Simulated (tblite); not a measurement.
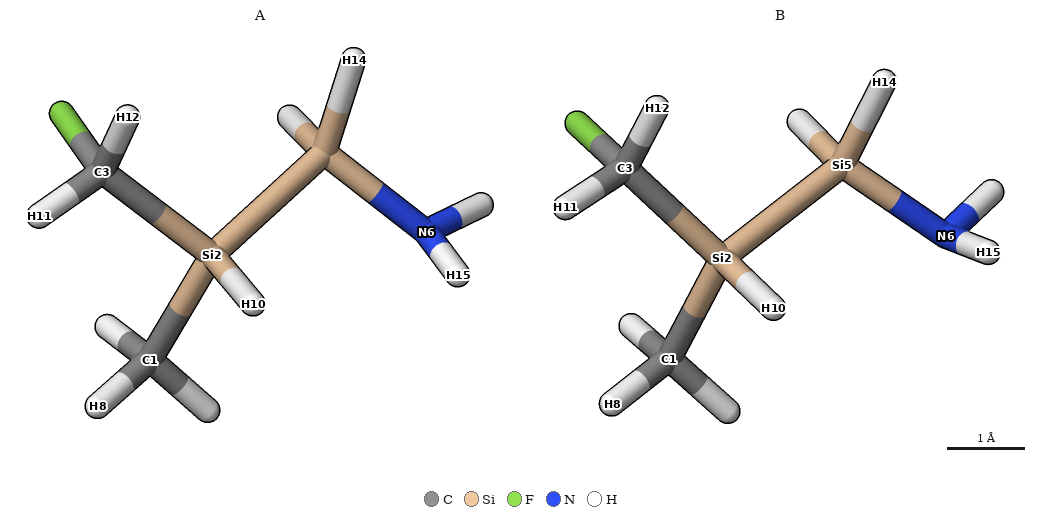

Two geometries of C2H10FNSi2, drawn at one scale. One is the start of a relaxation, the other its converged end. A stick model, seen at a tilt.

Theory: GFN2-xTB geometry optimisation, gas phase in tblite. 

### Which of the two is the end point?

Structure A is the relaxed one. The largest move after the best rigid fit is that of an H atom, 0.34 Å. By element the largest moves are H 0.34 Å, Si 0.17 Å, F 0.16 Å, C 0.07 Å, N 0.06 Å. Some distances before and after: C–Si 1.835 → 1.927 Å, C–Si 1.839 → 1.904 Å, H–Si 1.507 → 1.482 Å, N–Si 1.703 → 1.728 Å. Bond angles that change, for instance: Si–N–H 109.2° → 119.5°, N–Si–H 105.0° → 113.9°, Si–Si–N 113.0° → 104.7°. Over 73 geometry steps the energy falls by 0.392 eV.

Run time: the GFN2-xTB geometry optimisation behind this (16 atoms in its input) needed 0.78 s of wall time on one thread of Arm Neoverse N1, with a peak memory of 0.18 GiB. The host was shared, so the time is rough.
